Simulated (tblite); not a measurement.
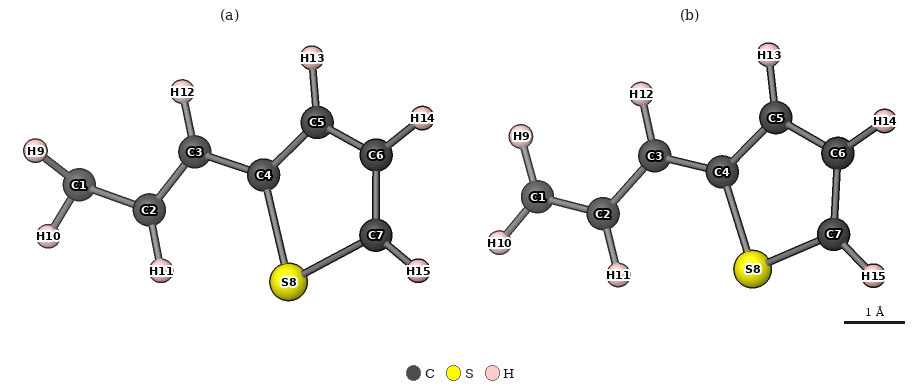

The structure of C$_{7}$H$_{7}$S (multiplicity 2) before (left) and after (right) a relaxation, at one scale.

The picture is a ball-and-stick view, seen at a tilt.

Computed with tblite 0.8.0, GFN2-xTB geometry optimisation, gas phase. 

> What changed between the two?

The atom that moves furthest after the best rigid fit is H9 (0.81 Å). By element the largest moves are H 0.81 Å, C 0.28 Å, S 0.23 Å. Near-neighbour distances that change, for instance: C7–S8 1.911 → 1.716 Å, C1–C2 1.517 → 1.348 Å, C4–S8 1.913 → 1.760 Å, C3–C4 1.481 → 1.387 Å. Bond angles that change, for instance: C2–C1–H9 109.9° → 121.3°, C2–C1–H10 111.4° → 121.7°, H9–C1–H10 107.6° → 117.0°. Over 71 geometry steps the energy falls by 214.6 kJ/mol.

Timing: the GFN2-xTB geometry optimisation behind this (15 atoms in its input) took 0.35 s of wall time on one thread of Arm Neoverse V2, with a peak memory of 0.18 GiB. The host was shared with other jobs.
